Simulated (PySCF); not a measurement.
# NMR shielding calculation, with input and output: C6H3F2O2 (charge −1)

System: C6H3F2O2, charge −1.
Method: GIAO PBE0/IGLO-II NMR shielding, non-relativistic, gas phase (PySCF 2.14.0).

The run did not end well. The geometry comes from this level: GFN2-xTB.

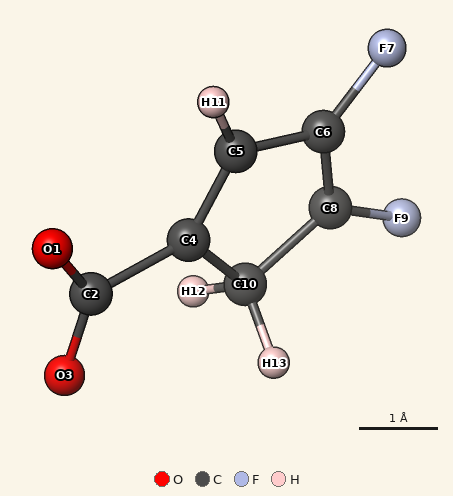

**Figure 1.** The structure as given in the input (ball-and-stick view, seen at a tilt; atoms are numbered from 1 in the order of the input). Bond lengths as drawn: C–C 1.34 to 1.56 Å, C–F 1.35 to 1.36 Å, C–H 1.07 to 1.09 Å and C–O 1.24 Å.

## Input file
```
{"job": {"kind": "nmr", "xc": "PBE0", "basis": "IGLO-II", "pop": true, "scf": {"diis": false, "max_cycle": 62}}, "charge": -1, "multiplicity": 1}
O      2.620588     1.517454     0.177553
C      2.189114     0.387986    -0.076370
O      2.790664    -0.648085    -0.388360
C      0.641312     0.234656     0.007857
C     -0.278219     1.169434     0.319533
C     -1.590219     0.572191     0.271525
F     -2.733815     1.248871     0.535966
C     -1.484408    -0.720987    -0.068180
F     -2.481679    -1.629292    -0.220646
C     -0.052950    -1.067613    -0.270048
H     -0.089542     2.196337     0.566449
H      0.298984    -1.846410     0.408294
H      0.165783    -1.414056    -1.281301
```

The first line tells a small driver script what to run in PySCF; the rest is the geometry in Å.

Launched with:
```bash
OMP_NUM_THREADS=1 python <driver script> task.json out
```

## Output
```
final grid: 128992 points
cycle   1  E = -579.8527105477  dE =  1.944e+00  |g| = 1.244e+00  |ddm| = 3.379e+00
cycle   2  E = -577.5205114394  dE =  2.332e+00  |g| = 2.961e+00  |ddm| = 4.741e+00
cycle   3  E = -558.0786087904  dE =  1.944e+01  |g| = 7.712e+00  |ddm| = 5.121e+01
cycle   4  E = -444.6793176432  dE =  1.134e+02  |g| = 1.773e+01  |ddm| = 5.601e+01
cycle   5  E = -25.2924614936  dE =  4.194e+02  |g| = 3.158e+01  |ddm| = 3.951e+01
cycle   6  E = -18.9790175223  dE =  6.313e+00  |g| = 3.620e+01  |ddm| = 3.839e+01
cycle   7  E = 62.1717026663  dE =  8.115e+01  |g| = 4.063e+01  |ddm| = 3.030e+01
cycle   8  E = -17.3761011664  dE = -7.955e+01  |g| = 3.602e+01  |ddm| = 3.033e+01
cycle   9  E = 62.1193350658  dE =  7.950e+01  |g| = 4.065e+01  |ddm| = 3.029e+01
cycle  10  E = -17.3279358107  dE = -7.945e+01  |g| = 3.602e+01  |ddm| = 3.029e+01
[... 42 cycles left out ...]
cycle  53  E = 62.1195496339  dE =  7.944e+01  |g| = 4.065e+01  |ddm| = 3.029e+01
cycle  54  E = -17.3248314939  dE = -7.944e+01  |g| = 3.602e+01  |ddm| = 3.029e+01
cycle  55  E = 62.1195496339  dE =  7.944e+01  |g| = 4.065e+01  |ddm| = 3.029e+01
cycle  56  E = -17.3248314939  dE = -7.944e+01  |g| = 3.602e+01  |ddm| = 3.029e+01
cycle  57  E = 62.1195496339  dE =  7.944e+01  |g| = 4.065e+01  |ddm| = 3.029e+01
cycle  58  E = -17.3248314939  dE = -7.944e+01  |g| = 3.602e+01  |ddm| = 3.029e+01
cycle  59  E = 62.1195496339  dE =  7.944e+01  |g| = 4.065e+01  |ddm| = 3.029e+01
cycle  60  E = -17.3248314939  dE = -7.944e+01  |g| = 3.602e+01  |ddm| = 3.029e+01
cycle  61  E = 62.1195496339  dE =  7.944e+01  |g| = 4.065e+01  |ddm| = 3.029e+01
cycle  62  E = -17.3248314939  dE = -7.944e+01  |g| = 3.602e+01  |ddm| = 3.029e+01
SCF not converged, last energy = -17.3248314939
```

## What the run reported

```json
{"quantity": "outcome", "value": "not converged"}
{"quantity": "total energy", "value": "−17.324831 hartree"}
{"quantity": "HOMO", "value": "−166.32 eV"}
{"quantity": "LUMO", "value": "−165.35 eV"}
{"quantity": "hardware", "value": "1 CPU thread, shared host"}
{"quantity": "wall time", "value": "82 s"}
{"quantity": "peak memory", "value": "0.8 GiB"}
```

## Diagnosis

Some settings of this run were drawn to be unusual or wrong. The run did not converge. At least one of its steps failed, so the values that rest on that step are not results.

Hardware: one thread of Intel Xeon Platinum 8488C. The machine was shared with other jobs.
